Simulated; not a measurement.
# Zr₂CO₂: vibrational heat capacity

A single layer of Zr₂CO₂ with a hexagonal cell, 4.6 Å from its lowest to its highest nuclei; a = 3.279 Å in the plane. The phonons behind the curve were computed with PBEsol from force constants that density-functional perturbation theory gave on 6 × 6 × 1 wavevectors (a plane-wave cutoff of 420 eV and 12 × 12 × 1 k-points).

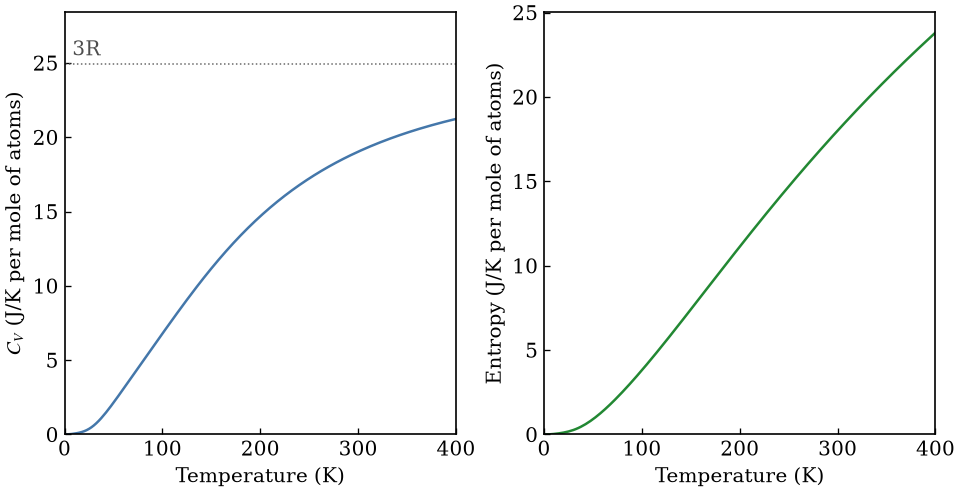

At 300 K the heat capacity is 19.0 J/K per mole of atoms, 76 % of the classical 3R = 24.9. It passes half of the classical value at 167 K. The highest phonon frequency is 700 cm⁻¹, which corresponds to 1007 K: far below that temperature the stiffest modes are hardly excited. The vibrational entropy at 300 K is 18.0 J/K per mole of atoms. The calculation is harmonic and at constant volume, so a measured heat capacity at constant pressure lies somewhat higher at high temperature.

Cost of the run (DFPT phonons, PBEsol, Zr2CO2, 5 atoms, k-mesh 12×12×1, cutoff 420 eV, q-mesh 6×6×1): 21 min of wall time on 4 threads of Arm Neoverse V2, shared host.
